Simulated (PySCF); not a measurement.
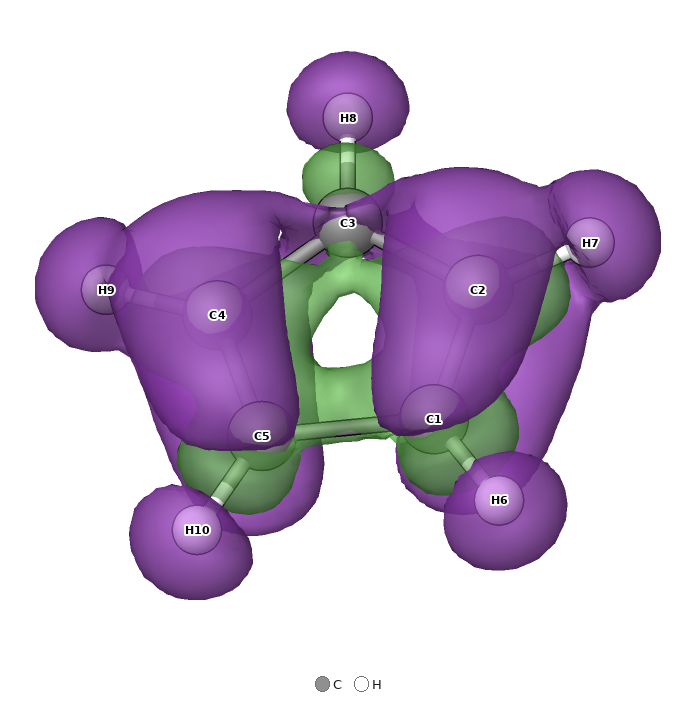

C5H5, charge +1, SMILES `C1=C[CH+]C=C1`. Fukui function f⁻ = ρ(N) − ρ(N−1) at fixed geometry, surfaces at ±0.02 e/Å³ (purple positive, green negative).

PySCF calculation, PBE0/def2-SVPD, gas phase; geometry: GFN2-xTB. This is a single-reference result, which may miss multireference character in this system. No frequency check shows the geometry to be a minimum.

Cartesian coordinates (Å):

```
C1      -0.7776    0.9374    0.0000
C2      -1.1795   -0.3500    0.0000
C3       0.0004   -1.1715    0.0000
C4       1.1796   -0.3493    0.0000
C5       0.7770    0.9379    0.0000
H6      -1.3665    1.8392    0.0000
H7      -2.1865   -0.7264    0.0000
H8       0.0008   -2.2546    0.0000
H9       2.1869   -0.7251    0.0000
H10      1.3653    1.8400    0.0000
```

On which atoms does the density change most on removal of an electron?

Answer. f⁻ (Hirshfeld-condensed) is largest on C2 and C4 (0.18 each) and C1 and C5 (0.13 each); the vertical ionisation energy is 15.33 eV (the stability of the dication's solution wasn't checked). Condensed values hint at sites of electrophilic attack but needn't mark the atom that reacts. Shares this close don't rank the sites. Orbital relaxation makes it negative in places (0.18 e in all).

```csv
atom,f⁻,charge
C1,+0.13,+0.12
C2,+0.18,−0.01
C3,+0.07,+0.22
C4,+0.18,−0.01
C5,+0.13,+0.12
H6,+0.06,+0.12
H7,+0.07,+0.10
H8,+0.05,+0.14
H9,+0.07,+0.10
H10,+0.06,+0.12
```

Cost: the PySCF run behind this (10 atoms in its input) took 39 s (wall time) on one thread of Intel Xeon Platinum 8488C (Sapphire Rapids). The host was shared with other jobs, which can slow a run.
